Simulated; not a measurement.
**GdAg2: geometry relaxation (part 1 of 2)**

System: GdAg2 (I4/mmm, 3 atoms in the cell).
Method: DFT PBEsol+U, scalar-relativistic, plane waves, PAW, Ueff = 4 eV on Gd f, spin-polarised.

Figures and captions count atoms from 1; the log counts them from 0 in places.

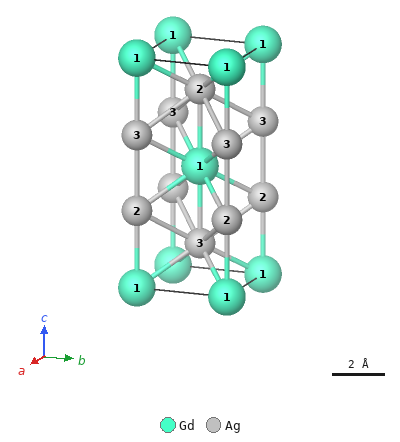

Fig. 1: The starting structure (ball-and-stick view of the cell 2 times as large as that of the calculation, set on its symmetry axes, seen slightly off an axis; atoms are numbered from 1 in the order of the input). Near neighbours in the crystal (not all of them lie inside the picture): Gd has 10 Ag at 3.07 to 3.09 Å; Ag has 5 Ag at 3.04 to 3.09 Å and 5 Gd at 3.07 to 3.09 Å.

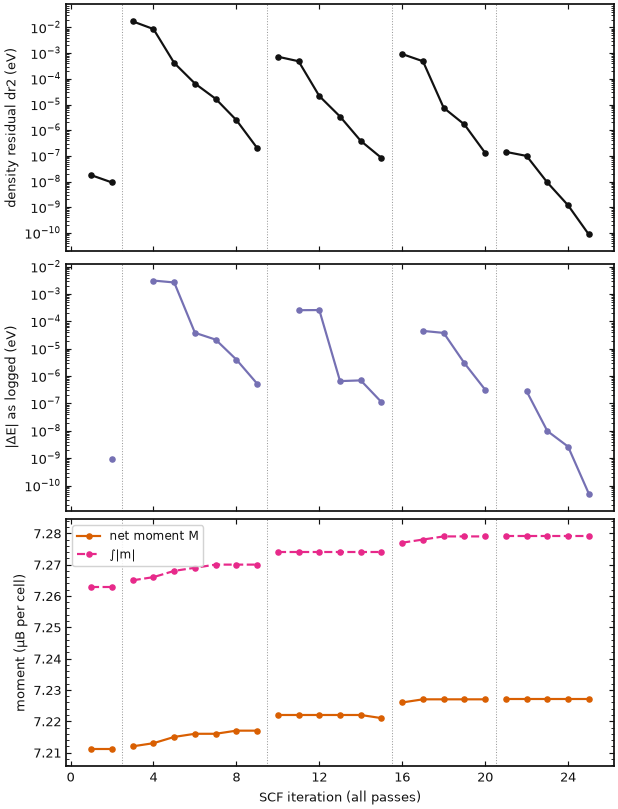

Fig. 2: Convergence of the self-consistent field: density residual dr2, size of the energy change and magnetic moment against the SCF iteration. The dotted lines part the SCF passes of the relaxation: geometry steps, rejected trials and re-solves on a re-selected basis. The 5 passes take 2 to 7 iterations each, 25 in all. The net moment stays at 7.2 μB per cell.

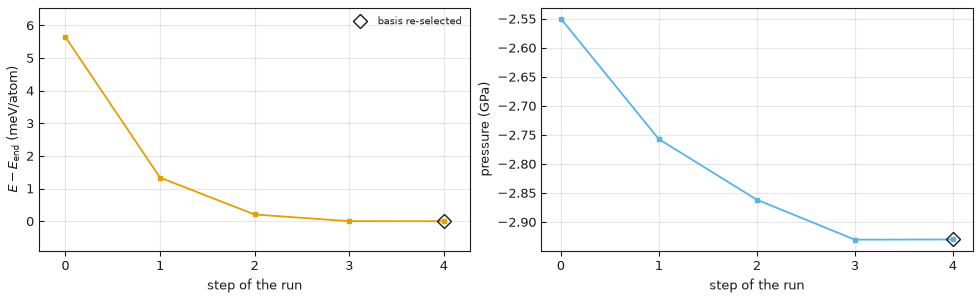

Fig. 3: Progress of the relaxation, step by step (the first geometry is step 0 here and step 1 in the log).

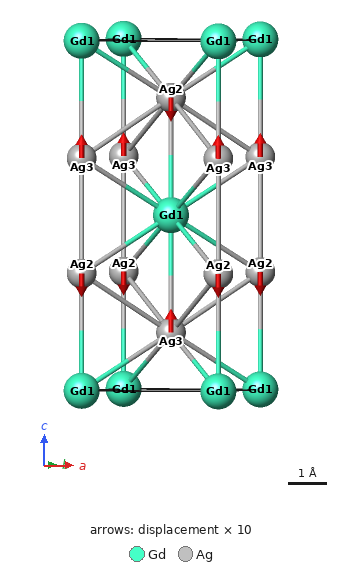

Fig. 4: The starting structure with the displacements (without the part carried along by the change of the cell) as red arrows, magnified 10 times (ball-and-stick view of the cell 2 times as large as that of the calculation, set on its symmetry axes, seen at an oblique angle). The largest moves relative to the cell, 0.063 Å, are those of Ag2 and Ag3. Gd stays in place. The drawn cell changes at constant volume: a = b 3.769 → 3.758 Å (−0.3 %), c 9.224 → 9.277 Å (+0.6 %). Among the contacts that change: Ag2–Ag3 3.038 → 3.182 Å, Gd1–Ag2 3.093 → 3.047 Å. The space group stays I4/mmm (No. 139). After 3 geometry steps the energy has fallen by 5.6 meV per atom. The largest force component goes from 0.28 to 0.0084 eV/Å. The pressure goes from −2.55 to −2.93 GPa. A last SCF at the same geometry on a re-selected plane-wave basis shifts the energy by next to nothing (0.0 meV per atom). (Atoms are counted from 1 in the order of the input.)

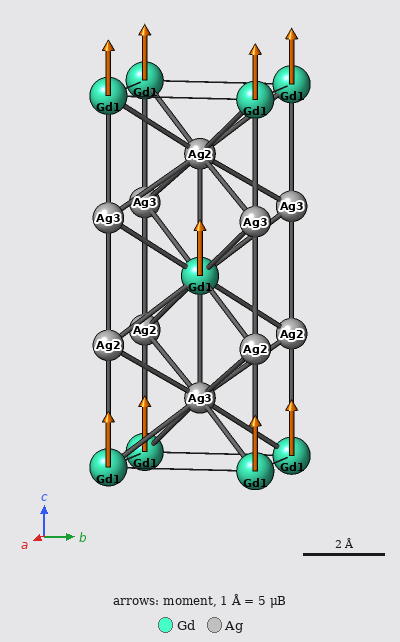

Fig. 5: Magnetic moments of the sites as orange arrows (ball-and-stick view of the cell 2 times as large as that of the calculation, set on its symmetry axes, seen slightly off an axis; atoms are numbered from 1 in the order of the input); small moments hardly show. The run is collinear, so the axis drawn is arbitrary. Site moments: Gd1 (7.08 μB). They are counted near the atoms and needn't add up to the moment of the cell.

The input that produced these results follows, with the program's output.

Input file:
```yaml
crystal:
  lattice:
    - [-1.8844068326, 1.8844068326, 4.6121656501]
    - [1.8844068326, -1.8844068326, 4.6121656501]
    - [1.8844068326, 1.8844068326, -4.6121656501]
  atoms:
    - { symbol: Gd, position: [0.0, 0.0, 0.0], spin: 7.79 }
    - { symbol: Ag, position: [0.3353, 0.3353, 0.0] }
    - { symbol: Ag, position: [0.6647, 0.6647, 0.0] }
basis:
  ecutwfc: 420
  ecutrho_ratio: 4
kpoints:
  mp_grid: { grid: [10, 10, 10] }
hamiltonian:
  xc: pbesol
  hubbard: { sites: [{ species: Gd, l: f, u_eff: 4.0 }] }
scf:
  occupations: { method: gaussian, width: 0.05 }
  lower_state_search: "off"
output:
  forces: true
  stress: true
  eigenvalues: true
  populations: true
magnetization:
  spin_polarized: true
relax:
  f_tol: 0.02
  max_steps: 40
  cell: { stress_tol: 0.2, fix: [volume] }
checkpoint:
  read: start.run
  write: ck
  compress: false
  write_wavefunctions: false
  write_every: 100000
```

Command:
```bash
dft run input.yaml --threads 4 --pin off --max-ram 9216MiB --backend cpu --events-out ev --progress --plain --runs-dir out
```

What the program printed:
```
Warning: checkpoint.read: spin seed differs: saved bffee7f78164…, current 9db3a5713d21…; the loaded state replaces the seed-built initial guess (but the starting_ns of a DFT+U solve that opens without the state's occupation matrices), so the run may converge into the producing seed's basin, or, where the symmetry group that follows from this deck's starting moments and starting_ns does not hold the saved magnetisation, lose that magnetisation at its first build. Where atoms have moved since the state was saved, this difference can also decide whether moments are moved with them. A self-consistent run of this deck without the state starts from its starting moments and, under a DFT+U term, its starting_ns
Gd: projections on atomic orbitals take those of the free atom [Kr 4d10] 4f7 5s2 5p6 5d1 6s2, of charge +0.00 (hamiltonian.pseudopotentials.projection_atoms); the dataset's partial waves leave at most 2.5e-4 of an orbital's norm unspanned inside its sphere
Ag: projections on atomic orbitals take those of the free atom [Ar 3d10] 4s2 4p6 4d10 5s1, of charge +0.00 (hamiltonian.pseudopotentials.projection_atoms); the dataset's partial waves leave at most 1.2e-5 of an orbital's norm unspanned inside its sphere
Engine: dft, x86_64-unknown-linux-gnu
Pseudopotentials: kind: paw
Pseudopotential: Gd, paw, valence charge 18, recommended cutoff 420 eV (normal), Gd.paw
Pseudopotential: Ag, paw, valence charge 19, recommended cutoff 420 eV (normal), Ag.paw
Functional definition: PBEsol
  exchange = pbesol_x
  correlation = pbesol_c
Crystal: 3 atoms, lattice volume = 65.511 Å³
Basis set: ecut = 420 eV, 1267 PW (Γ), exchange–correlation on 72×72×72 points (8 copies of the dense FFT grid, shifted against one another)
Bands: 39, of which v1, the nominal top of the filled ones, is band 28 counted from 1 (27 counted from 0)
Symmetry: 16 space group operations
Space group: I4/mmm (ITA 139), of the structure as read, at distance tolerance 4.0e-5 Å
Magnetic group: BNS 139.531 (UNI 1191), of the structure as read, at distance tolerance 4.0e-5 Å
k-points: 102 of 1000
Non-local potential: Gd, projectors of the file, l = 0: 3, l = 1: 2, l = 2: 2, l = 3: 3
Non-local potential: Ag, projectors of the file, l = 0: 3, l = 1: 2, l = 2: 2, l = 3: 1
PAW form: soft (Blöchl's): semilocal exchange-correlation on the pseudo side does not see the compensation charge
PAW frozen core: Gd, regenerated for the run's functional, and the local potential with it (the file was generated under x = pbe(κ = 0.804, μ = 0.2195149727645171), c = pbe(β = 0.06672455060314922))
PAW frozen core: Ag, regenerated for the run's functional, and the local potential with it (the file was generated under x = pbe(κ = 0.804, μ = 0.2195149727645171), c = pbe(β = 0.06672455060314922))
PAW one-centre angular grid: Gd, 590 points (default); XC on 64 Gauss nodes
PAW one-centre angular grid: Ag, 590 points (default); XC on 64 Gauss nodes
Initial density: read from a saved state, or passed on in memory by an earlier SCF of this step, an earlier step, the calling program or the single point that the run made first
Stability of the state it starts from, as read at its close in the collinear treatment: not read negative (Ritz values of 1 − χ₀K, real part plus size of imaginary part, from 0.73 to 0.92, by its mixing steps under the symmetry group of the SCF that read it); its run was given moments
Starting moments: Σ|m| = 7.79 μB on 1 of 3 sites; this step starts from the density that it was given
Initial wavefunctions: pseudopotential atomic-orbital guess
Functional: x = pbesol(κ = 0.804, μ = 0.12345679012345678), c = pbesol(β = 0.046)
iter 1 solved again at ethr=7.74e-9 eV; its pass at ethr=3.10e-3 eV (dr2=4.33e-6 eV) is discarded
SCF iter   1: F=—  HF=-24273.178214 eV  |F-HF|=—  |Δ(HF+E_count)|=         —  Δρ=3.94e-6 (↑2.21e-6 ↓3.94e-6)  dr2=1.77e-8  dr2_m=3.22e-9  M=7.211 μB ∫|m|=7.263 μB  β_m=0.30  ethr=7.74e-9  ⟨swp⟩=4.1  Hψ=56557  notcnv=0
preconditioner: auto → Kerker (q_TF=auto, 2.658 Å⁻¹)  [metal: Δε(μ)=0.013 eV  Ē_g=11.090 eV  σ=0.050 eV  W_gap=0.14  n_scr=22 (ndim 8)  ℏωp=28.3 eV  f_vac=0.000  D(μ)=1.55/eV (n_scr^D=10)]
spin=Collinear: Kerker preconditioning applied to the charge; magnetization (m = ρ↑ − ρ↓) channel mixes plain (no charge-response kernel on spin).
SCF iter   2: F=-24273.178214 eV  HF=-24273.178214 eV  |F-HF|=1.01e-9  |Δ(HF+E_count)|=  9.31e-10  Δρ=2.72e-6 (↑1.85e-6 ↓2.72e-6)  dr2=9.19e-9  dr2_m=2.05e-9  M=7.211 μB ∫|m|=7.263 μB  ethr=3.16e-11  ⟨swp⟩=6.5  Hψ=27909  notcnv=0
SCF 1 converged in 2 iterations: F = -24273.178214 eV  dr2 = 9.19e-9
  greatest PAW one-centre occupation: 1.001 electrons in one spin orbital (limit 2), on the Ag atom at site 2 (counted from 0), in its partial waves of l = 0
relax step   1: F+E_penalty+E_count = -24273.17821409 eV  Δ(F+E_penalty+E_count) = +0.000e0 eV  max|allowed force component| = 2.844e-1 eV/Å  Δτ_max = 0.0000 Å  P = -2.550 GPa  Ω = 65.511 Å³  fix = [volume]  reactions: volume -2.550 GPa  (2 SCF iters, dr2 threshold 1.00e-7 eV, accepted)
Initial density: handed on by an earlier stage of this run
Initial wavefunctions: those handed on with the density
iter 1 solved again at ethr=3.12e-5 eV; its pass at ethr=3.10e-3 eV (dr2=1.75e-2 eV) is discarded
SCF iter   1: F=—  HF=-24273.196955 eV  |F-HF|=—  |Δ(HF+E_count)|=         —  Δρ=3.16e-3 (↑3.05e-3 ↓3.16e-3)  dr2=1.73e-2  dr2_m=1.20e-3  M=7.212 μB ∫|m|=7.265 μB  β_m=0.30  ethr=3.12e-5  ⟨swp⟩=1.4  Hψ=36050  notcnv=0
preconditioner: auto → Kerker (q_TF=auto, 2.658 Å⁻¹)  [metal: Δε(μ)=0.010 eV  Ē_g=11.093 eV  σ=0.050 eV  W_gap=0.11  n_scr=22 (ndim 8)  ℏωp=28.3 eV  f_vac=0.000  D(μ)=1.52/eV (n_scr^D=10)]
spin=Collinear: Kerker preconditioning applied to the charge; magnetization (m = ρ↑ − ρ↓) channel mixes plain (no charge-response kernel on spin).
SCF iter   2: F=—  HF=-24273.193847 eV  |F-HF|=—  |Δ(HF+E_count)|=   3.11e-3  Δρ=2.27e-3 (↑2.15e-3 ↓2.27e-3)  dr2=8.69e-3  dr2_m=6.34e-4  M=7.213 μB ∫|m|=7.266 μB  β_m=0.65  ethr=3.09e-5  ⟨swp⟩=1.0  Hψ=7968  notcnv=0
SCF iter   3: F=—  HF=-24273.191200 eV  |F-HF|=—  |Δ(HF+E_count)|=   2.65e-3  Δρ=3.99e-4 (↑3.66e-4 ↓3.99e-4)  dr2=4.15e-4  dr2_m=4.56e-6  M=7.215 μB ∫|m|=7.268 μB  β_m=0.82  ethr=1.55e-5  ⟨swp⟩=2.0  Hψ=10807  notcnv=0
SCF iter   4: F=—  HF=-24273.191162 eV  |F-HF|=—  |Δ(HF+E_count)|=   3.84e-5  Δρ=1.39e-4 (↑1.39e-4 ↓1.36e-4)  dr2=6.58e-5  dr2_m=2.96e-7  M=7.216 μB ∫|m|=7.269 μB  β_m=0.79  ethr=7.41e-7  ⟨swp⟩=2.3  Hψ=12953  notcnv=0
SCF iter   5: F=—  HF=-24273.191140 eV  |F-HF|=—  |Δ(HF+E_count)|=   2.16e-5  Δρ=6.17e-5 (↑6.17e-5 ↓5.55e-5)  dr2=1.67e-5  dr2_m=1.32e-7  M=7.216 μB ∫|m|=7.270 μB  β_m=0.77  ethr=1.18e-7  ⟨swp⟩=2.1  Hψ=12521  notcnv=0
SCF iter   6: F=—  HF=-24273.191136 eV  |F-HF|=—  |Δ(HF+E_count)|=   4.02e-6  Δρ=2.42e-5 (↑2.40e-5 ↓2.42e-5)  dr2=2.47e-6  dr2_m=7.22e-9  M=7.217 μB ∫|m|=7.270 μB  β_m=0.77  ethr=2.99e-8  ⟨swp⟩=2.0  Hψ=10871  notcnv=0
SCF iter   7: F=-24273.191136 eV  HF=-24273.191136 eV  |F-HF|=1.37e-7  |Δ(HF+E_count)|=   5.31e-7  Δρ=8.58e-6 (↑8.58e-6 ↓7.46e-6)  dr2=2.03e-7  dr2_m=2.50e-9  M=7.217 μB ∫|m|=7.270 μB  ethr=5.36e-10  ⟨swp⟩=4.2  Hψ=36374  notcnv=0
SCF 2 converged in 7 iterations: F = -24273.191136 eV  dr2 = 2.03e-7
relax step   2: F+E_penalty+E_count = -24273.19113554 eV  Δ(F+E_penalty+E_count) = -1.292e-2 eV  max|allowed force component| = 4.203e-2 eV/Å  Δτ_max = 0.0566 Å  P = -2.757 GPa  Ω = 65.511 Å³  energy of the carried Pulay correction = -1.052e-17 eV  fix = [volume]  reactions: volume -2.757 GPa  (7 SCF iters, dr2 threshold 3.00e-7 eV, accepted)
iter 1 solved again at ethr=1.25e-6 eV; its pass at ethr=3.10e-3 eV (dr2=7.01e-4 eV) is discarded
```

Time and hardware: the PBEsol+U fixed-volume relaxation behind this (3 atoms in its input) needed 1.8 min on 4 threads of AMD EPYC 7571, with a peak memory of 0.93 GiB. The host was shared with other jobs. The program was a development build.
